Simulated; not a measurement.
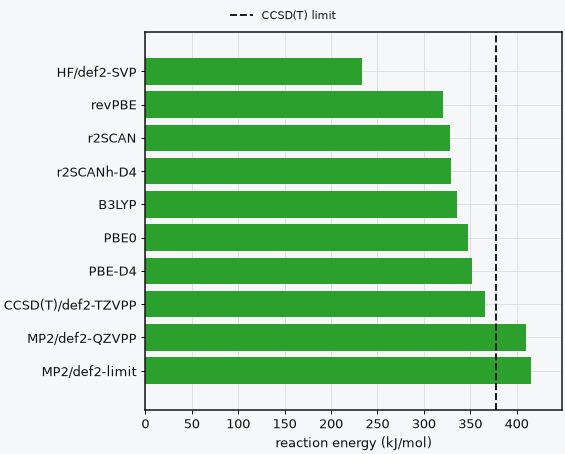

Electronic reaction energy of C₂H₅FO (COCF) → CH₃ ([CH3]) [doublet] + CH₂FO ([O]CF) [doublet] (SMILES in brackets) at several levels (functionals in def2-TZVPP unless a basis is named), isolated molecules at PBE0-D4 triple-zeta geometries, minima by their frequencies, no zero-point or thermal terms. The line is frozen-core CCSD(T) at the basis limit (MP2 extrapolated from triple and quadruple zeta, plus CCSD(T) less MP2 in a smaller set). No dispersion term is added to revPBE, r2SCAN, B3LYP and PBE0. The distance of HF/def2-SVP, CCSD(T)/def2-TZVPP and MP2/def2-QZVPP to the limit includes basis error. The limit lies 11.7 kJ/mol from CCSD(T)/def2-TZVPP, so the line itself is uncertain by a part of that.

**Which level comes closest to the line (CCSD(T) limit), and which misses most?**

Closest CCSD(T)/def2-TZVPP (366.3 kJ/mol), against 378.0 kJ/mol; farthest HF/def2-SVP (232.8 kJ/mol).

**What do zero-point energy and temperature add?**

Zero-point change −35.5 kJ/mol; at 298.15 K and 1 bar the CCSD(T) limit plus thermal terms gives an enthalpy of reaction of 348.9 and a free energy of 300.9 kJ/mol (harmonic PBE0-D4 modes, ideal gas).

Known limits of this run: one conformer of each flexible molecule.
